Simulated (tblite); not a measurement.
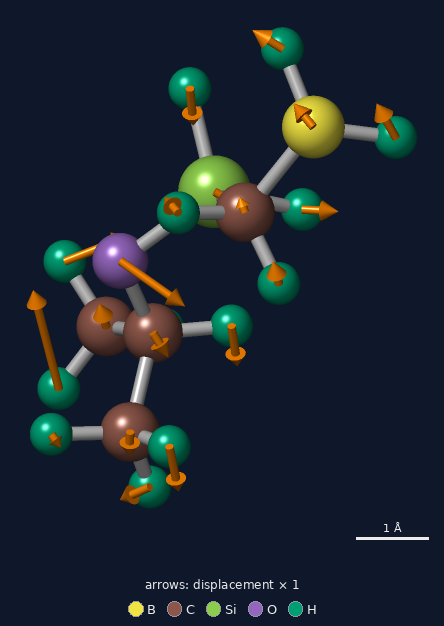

This is a relaxation of C4H13BOSi. The starting structure is drawn; orange arrows show the displacements, at their true length. The two geometries are superimposed by the best rigid fit.

Style: ball-and-stick. Shown from a free direction.

These are results of GFN2-xTB geometry optimisation, gas phase (tblite), not measurements. 

Q: Atoms of which element are displaced furthest, and by how much?

A: Hydrogen: up to 1.76 Å, against 1.12 Å for oxygen.

Q: What did the optimiser do to the structure, and how much energy did it gain?

A: After 141 geometry steps the energy has fallen by 118.6 kJ/mol. An H atom moves most after the best rigid fit: 1.76 Å. Largest moves by element: H 1.76 Å, O 1.12 Å, C 0.46 Å, B 0.45 Å, Si 0.44 Å. Some distances before and after: O–Si 1.713 → 1.615 Å, B–C 1.585 → 1.538 Å, C–H 1.125 → 1.086 Å, C–Si 1.868 → 1.906 Å. Bond angles that change, for instance: Si–O–C 110.0° → 130.2°, C–Si–O 112.3° → 101.9°, C–B–H 114.7° → 120.6°. Among other motions, groups turn about O–Si by about 65°, C–C by about 55°, C–O by about 50°. Cost: 1.8 s on 1 thread of Arm Neoverse N1, with other jobs on the host.
